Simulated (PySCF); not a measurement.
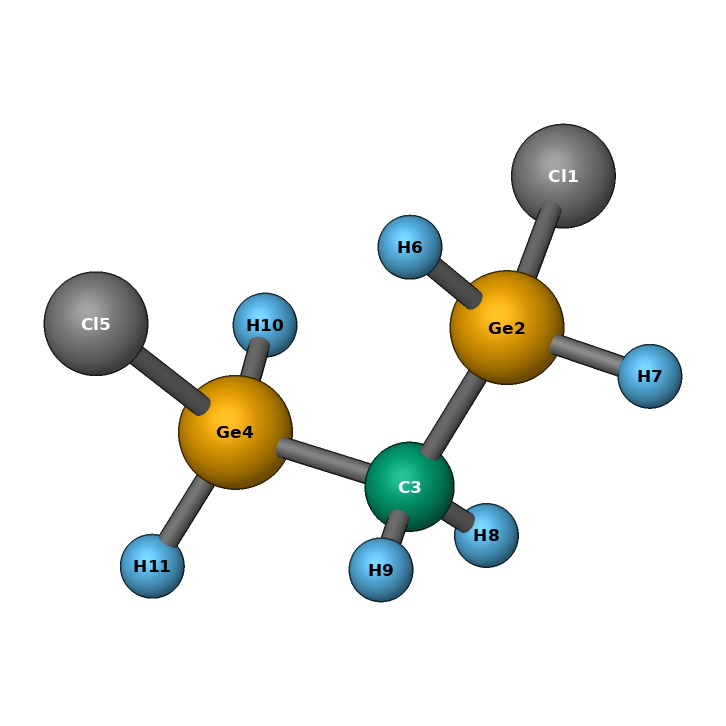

The questions are on ESP-fitted charges. The computed structure is the end point of a PBE0-D3(BJ)/def2-SVP optimisation. No frequency run is at hand to confirm it as a minimum. Level of theory: PBE0/pcSseg-1 in dimethylsulfoxide (IEF-PCM) (PySCF 2.14.0).

List the ESP-fitted charges.

| atom | value (e) |
| --- | --- |
| Cl1 | −0.29 |
| Ge2 | 0.31 |
| C3 | −0.27 |
| Ge4 | 0.30 |
| Cl5 | −0.29 |
| H6 | 0.00 |
| H7 | −0.02 |
| H8 | 0.14 |
| H9 | 0.14 |
| H10 | 0.00 |
| H11 | −0.01 |

Timing: the PBE0/pcSseg-1 NMR shielding run behind this (11 atoms in its input) took 41 s (wall time) on one thread of Intel Xeon Platinum 8259CL, with a peak memory of 0.97 GiB. The host was shared with other jobs, which can slow a run.
